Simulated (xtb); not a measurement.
# Run report: CH$_{5}$GaO, geometry relaxation (part 1 of 2)

- system: CH$_{5}$GaO
- method: GFN2-xTB (xtb 6.7.1 later snapshot)

The geometry comes from this level: GFN2-xTB.

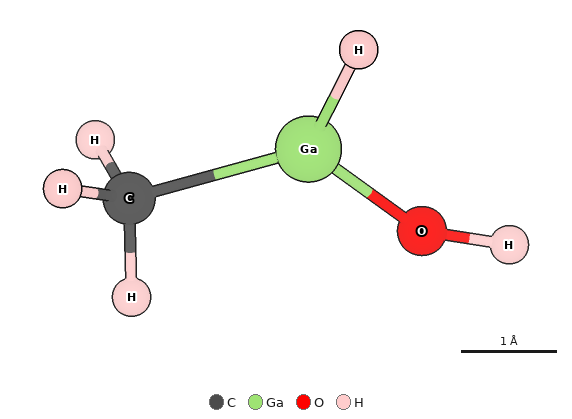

Fig. 1: The input geometry (ball-and-stick view, seen at a tilt). Sticks mark near contacts. Bond lengths as drawn: C–Ga 2.02 Å, C–H 1.09 Å, Ga–H 1.57 Å, Ga–O 1.72 Å and H–O 0.95 Å.

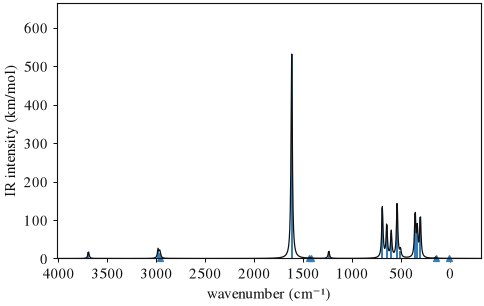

Fig. 2: Harmonic infrared spectrum, unscaled: sticks (degenerate modes added up, dark ones marked on the axis) with a Lorentzian envelope of 16 cm⁻¹ full width, scaled to the tallest stick. 18 modes from 10 to 3692 cm⁻¹, none imaginary. The strongest line is at 1617 cm⁻¹ (531 km/mol).

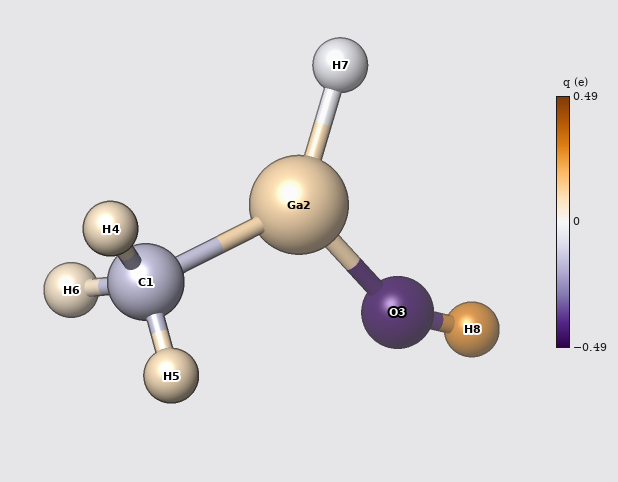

Fig. 3: Mulliken charges, as the colour of each atom (ball-and-stick view, seen at a tilt; atoms are numbered from 1 in the order of the input). By element: C −0.15, Ga +0.12, O −0.47 and H −0.04 to +0.31 e.

The input and output of the run follow.

The input (mol.xyz):
```
8

C     -0.795440     0.943740    -0.418960
Ga     0.781230    -0.258110    -0.029210
O      0.386530    -1.586970     0.981740
H     -0.506800     1.982800    -0.576170
H     -1.474040     0.876310     0.433320
H     -1.324680     0.597280    -1.308140
H      2.271490    -0.167390    -0.499100
H      0.661710    -2.387640     1.416530
```

File .CHRG:
```
0
```

File .UHF:
```
0
```

Launched with:
```bash
xtb mol.xyz --ohess --gfn 2 | tee out.txt
```

Output:
```
* xtb version 6.7.1
   ID    Z sym.   atoms
    1    6 C      1
    2   31 Ga     2
    3    8 O      3
    4    1 H      4-8

           -------------------------------------------------
          |                Calculation Setup                |
           -------------------------------------------------

          program call               : xtb mol.xyz --ohess --gfn 2
          coordinate file            : mol.xyz
          omp threads                :                     1

           -------------------------------------------------
          |                 G F N 2 - x T B                 |
           -------------------------------------------------

      * Hamiltonian:
        H0-scaling (s, p, d)           1.850000    2.230000    2.230000
        zeta-weighting                 0.500000
      * Dispersion:
        s8                             2.700000
        a1                             0.520000
        a2                             5.000000
        s9                             5.000000
      * Repulsion:
        kExp                           1.500000    1.000000
        rExp                           1.000000
      * Coulomb:
        alpha                          2.000000
        third order                    shell-resolved
        anisotropic                    true
        a3                             3.000000
        a5                             4.000000
        cn-shift                       1.200000
        cn-exp                         4.000000
        max-rad                        5.000000

          ...................................................
          :                      SETUP                      :
          :.................................................:
          :  # basis functions                  23          :
          :  # atomic orbitals                  22          :
          :  # shells                           12          :
          :  # electrons                        18          :
          :  max. iterations                   250          :
          :  Hamiltonian                  GFN2-xTB          :
          :  restarted?                      false          :
          :  GBSA solvation                  false          :
          :  PC potential                    false          :
          :  electronic temp.          300.0000000     K    :
          :  accuracy                    1.0000000          :
          :  -> integral cutoff          0.2500000E+02      :
          :  -> integral neglect         0.1000000E-07      :
          :  -> SCF convergence          0.1000000E-05 Eh   :
          :  -> wf. convergence          0.1000000E-03 e    :
          :  Broyden damping             0.4000000          :
          :  net charge                          0          :
          :  unpaired electrons                  0          :
          ...................................................

 iter      E             dE          RMSdq      gap      omega  full diag
   1    -10.0203514 -0.100204E+02  0.144E+01    5.05       0.0  T
   2    -10.0455111 -0.251596E-01  0.825E+00    4.98       1.0  T
   3    -10.0323303  0.131807E-01  0.437E+00    4.60       1.0  T
   4    -10.0516763 -0.193460E-01  0.508E-01    4.75       1.0  T
   5    -10.0519581 -0.281751E-03  0.441E-01    4.80       1.0  T
   6    -10.0520302 -0.721629E-04  0.197E-01    4.79       1.0  T
   7    -10.0520605 -0.302267E-04  0.200E-02    4.80       1.8  T
   8    -10.0520607 -0.205835E-06  0.859E-03    4.80       4.1  T
   9    -10.0520607 -0.526521E-07  0.185E-03    4.80      19.1  T
  10    -10.0520607 -0.187981E-08  0.639E-04    4.80      55.3  T
  11    -10.0520607 -0.244500E-09  0.206E-04    4.80     171.9  T

   *** convergence criteria satisfied after 11 iterations ***

         #    Occupation            Energy/Eh            Energy/eV
      -------------------------------------------------------------
         1        2.0000           -0.6670627             -18.1517
       ...           ...                  ...                  ...
         3        2.0000           -0.5737581             -15.6128
         4        2.0000           -0.4987390             -13.5714
         5        2.0000           -0.4792306             -13.0405
         6        2.0000           -0.4770413             -12.9810
         7        2.0000           -0.4557124             -12.4006
         8        2.0000           -0.4486517             -12.2084
         9        2.0000           -0.4012061             -10.9174 (HOMO)
        10                         -0.2247789              -6.1165 (LUMO)
        11                         -0.1434362              -3.9031
        12                         -0.0351623              -0.9568
        13                          0.0218126               0.5936
        14                          0.0686457               1.8679
       ...                                ...                  ...
        22                          1.2454065              33.8892
      -------------------------------------------------------------
                  HL-Gap            0.1764272 Eh            4.8008 eV
             Fermi-level           -0.3129925 Eh           -8.5170 eV

 SCC (total)                   0 d,  0 h,  0 min,  0.002 sec
 SCC setup                      ...        0 min,  0.000 sec (  1.864%)
 Dispersion                     ...        0 min,  0.000 sec (  0.894%)
 classical contributions        ...        0 min,  0.000 sec (  0.176%)
 integral evaluation            ...        0 min,  0.000 sec ( 13.278%)
 iterations                     ...        0 min,  0.001 sec ( 57.815%)
 molecular gradient             ...        0 min,  0.001 sec ( 22.900%)
 printout                       ...        0 min,  0.000 sec (  2.730%)

         :::::::::::::::::::::::::::::::::::::::::::::::::::::
         ::                     SUMMARY                     ::
         :::::::::::::::::::::::::::::::::::::::::::::::::::::
         :: total energy              -9.968527918763 Eh    ::
         :: gradient norm              0.000444987055 Eh/a0 ::
         :: HOMO-LUMO gap              4.800827624058 eV    ::
         ::.................................................::
         :: SCC energy               -10.052059246961 Eh    ::
         :: -> isotropic ES            0.043065234215 Eh    ::
         :: -> anisotropic ES          0.000946751674 Eh    ::
         :: -> anisotropic XC          0.001977158820 Eh    ::
         :: -> dispersion             -0.002796350406 Eh    ::
         :: repulsion energy           0.083531328197 Eh    ::
         :: add. restraining           0.000000000000 Eh    ::
         :: total charge              -0.000000000000 e     ::
         :::::::::::::::::::::::::::::::::::::::::::::::::::::

      -----------------------------------------------------------
     |                   =====================                   |
     |                        A N C O P T                        |
     |                   =====================                   |
     |               Approximate Normal Coordinate               |
     |                Rational Function Optimizer                |
      -----------------------------------------------------------

          ...................................................
          :                      SETUP                      :
          :.................................................:
          :   optimization level            normal          :
          :   max. optcycles                   200          :
          :   ANC micro-cycles                  20          :
          :   degrees of freedom                18          :
          :.................................................:
          :   RF solver                   davidson          :
          :   write xtbopt.log                true          :
          :   linear?                        false          :
          :   energy convergence         0.5000000E-05 Eh   :
          :   grad. convergence          0.1000000E-02 Eh/α :
          :   maximum RF displ.          1.0000000          :
          :   Hlow (freq-cutoff)         0.1000000E-01      :
          :   Hmax (freq-cutoff)         5.0000000          :
          :   S6 in model hess.         20.0000000          :
          ...................................................

generating ANC from exact Hessian ...
Using Lindh-Hessian (1995)
 Shifting diagonal of input Hessian by    1.0082162122795994E-002
 Lowest  eigenvalues of input Hessian
    0.010000    0.000000    0.000000    0.000000    0.000000    0.000000
    0.000000    0.012602    0.015011    0.016565    0.024232    0.033091
    0.036378    0.066364    0.126412    0.127489    0.198644    0.262254
 Highest eigenvalues
    0.424568    0.741243    0.769015    1.061829    1.080935    1.705461

........................................................................
.............................. CYCLE    1 ..............................
........................................................................

 iter      E             dE          RMSdq      gap      omega  full diag
   1    -10.0520607 -0.100521E+02  0.466E-05    4.80       0.0  T
   2    -10.0520607 -0.313705E-11  0.159E-05    4.80    2227.8  T
   3    -10.0520607 -0.106581E-12  0.163E-05    4.80    2168.7  T
     SCC iter.                  ...        0 min,  0.000 sec
     gradient                   ...        0 min,  0.000 sec
 * total energy  :    -9.9685279 Eh     change       -0.1834088E-10 Eh
   gradient norm :     0.0004452 Eh/α   predicted     0.0000000E+00 (-100.00%)
   displ. norm   :     0.0166474 α      lambda       -0.2215596E-05
   maximum displ.:     0.0118209 α      in ANC's #3, #1, #2, ...

   *** GEOMETRY OPTIMIZATION CONVERGED AFTER 1 ITERATIONS ***

------------------------------------------------------------------------
 total energy gain   :        -0.0000000 Eh       -0.0000 kcal/mol
 total RMSD          :         0.0000000 a0        0.0000 Å
 total power (kW/mol):        -0.0000000 (step)   -0.0000 (real)
------------------------------------------------------------------------

 ANCopt (total)                0 d,  0 h,  0 min,  0.002 sec
 optimizer setup                ...        0 min,  0.000 sec (  2.255%)
 model hessian                  ...        0 min,  0.000 sec (  9.652%)
 ANC generation                 ...        0 min,  0.000 sec (  3.636%)
 coordinate transformation      ...        0 min,  0.000 sec (  0.432%)
 single point calculation       ...        0 min,  0.001 sec ( 75.038%)
 optimization log               ...        0 min,  0.000 sec (  2.187%)
 hessian update                 ...        0 min,  0.000 sec (  0.042%)
 rational function              ...        0 min,  0.000 sec (  4.572%)

================
 final structure:
================
8
 xtb: 6.7.1
C           -0.79544000000000        0.94374000000000       -0.41896000000000
Ga           0.78123000000000       -0.25811000000000       -0.02921000000000
O            0.38653000000000       -1.58697000000000        0.98174000000000
H           -0.50680000000000        1.98280000000000       -0.57617000000000
H           -1.47404000000000        0.87631000000000        0.43332000000000
H           -1.32468000000000        0.59728000000000       -1.30814000000000
H            2.27149000000000       -0.16739000000000       -0.49910000000000
H            0.66171000000000       -2.38764000000000        1.41653000000000

 Bond Distances (Angstroems)
 ---------------------------
C1-Ga2=2.0205        C1-H4=1.0898         C1-H5=1.0915         C1-H6=1.0912         Ga2-C1=2.0205        Ga2-O3=1.7157
Ga2-H7=1.5652        O3-Ga2=1.7157        O3-H8=0.9518         H4-C1=1.0898         H5-C1=1.0915         H6-C1=1.0912
H7-Ga2=1.5652        H8-O3=0.9518
 C  H  Rav=1.0909 sigma=0.0008  Rmin=1.0898  Rmax=1.0915     3
 O  H  Rav=0.9518 sigma=0.0000  Rmin=0.9518  Rmax=0.9518     1
 Ga H  Rav=1.5652 sigma=0.0000  Rmin=1.5652  Rmax=1.5652     1
 Ga C  Rav=2.0205 sigma=0.0000  Rmin=2.0205  Rmax=2.0205     1
 Ga O  Rav=1.7157 sigma=0.0000  Rmin=1.7157  Rmax=1.7157     1

 selected bond angles (degree)
 --------------------
H4-C1-Ga2=112.85               H5-C1-Ga2=107.32               H5-C1-H4=109.65                H6-C1-Ga2=110.29
H6-C1-H4=108.28                H6-C1-H5=108.37                O3-Ga2-C1=113.26               H7-Ga2-C1=130.59
H7-Ga2-O3=116.16               H8-O3-Ga2=148.68

 selected dihedral angles (degree)
 ---------------------------------
O3-Ga2-C1-H4=149.71           O3-Ga2-C1-H5= 28.81           O3-Ga2-C1-H6=270.95           H7-Ga2-C1-H4=329.56
H7-Ga2-C1-H5=208.65           H7-Ga2-C1-H6= 90.80           H8-O3-Ga2-C1=176.71           H8-O3-Ga2-H7=356.84
           -------------------------------------------------
          |                Final Singlepoint                |
           -------------------------------------------------
```

Cost: the xtb run behind this (8 atoms in its input) needed 0.09 s of wall time on one thread of Arm Neoverse V2. The host was shared with other jobs, which can slow a run.
